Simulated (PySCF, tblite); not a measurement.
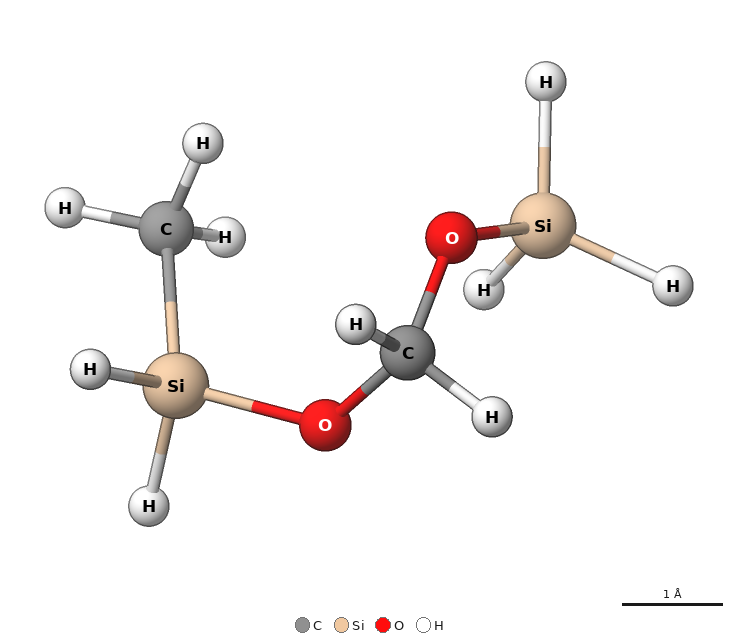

A ball-and-stick model of a molecule. Every bond is drawn as one stick, whatever its order.

The geometry was computed by an optimisation with GFN2-xTB. A GFN2-xTB frequency run at this geometry shows a minimum.

Description:

It has 16 atoms: 2 carbon, 10 hydrogen, 2 oxygen and 2 silicon (C₂H₁₀O₂Si₂). As SMILES it reads `C[SiH2]OCO[SiH3]`. It has no ring. Among its groups: Si–H bond, Si–O bond. The point group is C1. Coordination: 2 C tetrahedral; 2 Si tetrahedral; 2 O bent.

More results for the same structure follow; atom numbers are the same in all pictures, views and colours differ.

## Geometry

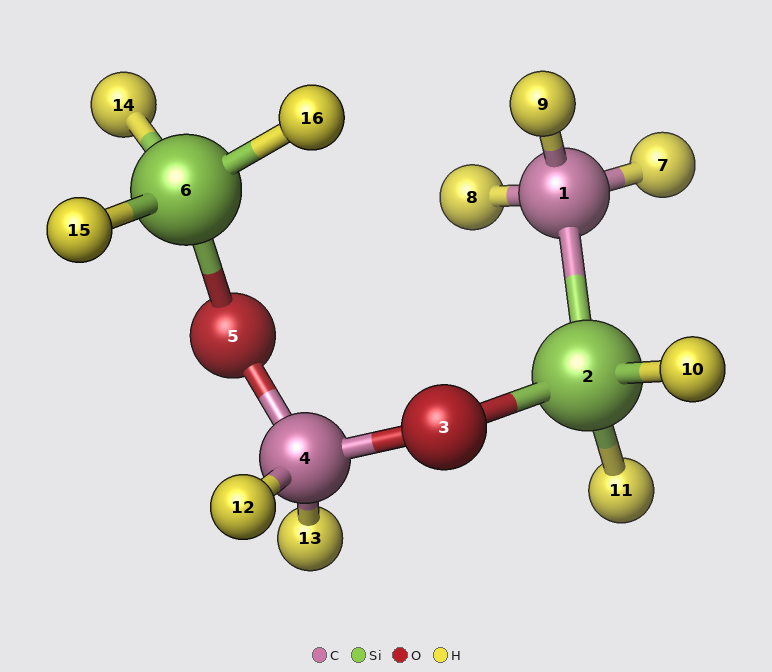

A GFN2-xTB frequency run at this geometry shows a minimum.

Give the bond lengths.

```csv
bond,length (Å),order
C1–Si2,1.899,single
C1–H7,1.086,single
C1–H8,1.088,single
C1–H9,1.087,single
Si2–O3,1.639,single
Si2–H10,1.457,single
Si2–H11,1.470,single
O3–C4,1.374,single
C4–O5,1.376,single
C4–H12,1.101,single
C4–H13,1.101,single
O5–Si6,1.630,single
Si6–H14,1.455,single
Si6–H15,1.466,single
Si6–H16,1.463,single
```

## Quadrupole coupling

A GFN2-xTB frequency run at this geometry shows a minimum. Electric field gradients from the ground-state density, PBE0/pcSseg-1 (PySCF 2.14.0), non-relativistic apart from any core potentials.

Give the largest field-gradient component, the quadrupole coupling constant and the asymmetry for 17O at O3 (Q = −25.6 mb), 17O at O5 (Q = −25.6 mb).

| atom | V_zz (a.u.) | e²qQ/h (MHz) | η |
| --- | --- | --- | --- |
| O3 | 1.616 | −9.72 | 0.30 |
| O5 | 1.618 | −9.73 | 0.34 |

## NMR shielding

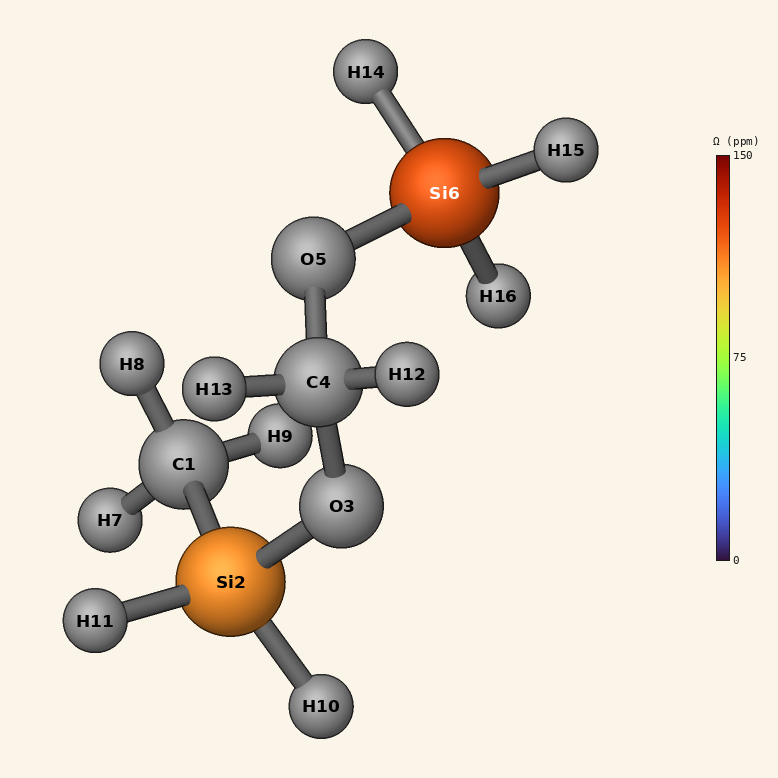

The Si atoms are coloured by the span of their shielding tensor. A GFN2-xTB frequency run at this geometry shows a minimum. Properties computed with GIAO PBE0/pcSseg-1 NMR shielding, non-relativistic, gas phase (PySCF 2.14.0). Principal shieldings σ11 ≤ σ22 ≤ σ33, span Ω = σ33 − σ11, skew κ = 3(σiso − σ22)/Ω.

> Which Si atom has the most anisotropic shielding?

Si6, with a span of 121 ppm.

Give the shielding tensors of the Si atoms.

```csv
atom,σ11,σ22,σ33,σiso,Ω,κ
Si2,309.8,358.6,418.6,362.3,108.8,0.10
Si6,341.6,362.8,462.5,389.0,120.9,0.65
```

Shieldings and span in ppm.

## Electronic properties

A GFN2-xTB frequency run at this geometry shows a minimum. Level of theory: PBE0/pcSseg-1, gas phase (PySCF 2.14.0).

> What is the dipole moment?

0.48 D.

> Give the HOMO energy (Kohn–Sham orbital) at this level.

−8.27 eV.

> What is the LUMO energy (Kohn–Sham orbital)?

0.41 eV.

The geometry is semi-empirical. Around Si such bond lengths and angles can be off by a tenth of an ångström or more and by several degrees, and values that hang on the shape move with them.

Wall times with 16 atoms in the input: PBE0/pcSseg-1 NMR shielding in PySCF, 24 s, on one thread of Arm Neoverse V1. The hosts were shared with other jobs.
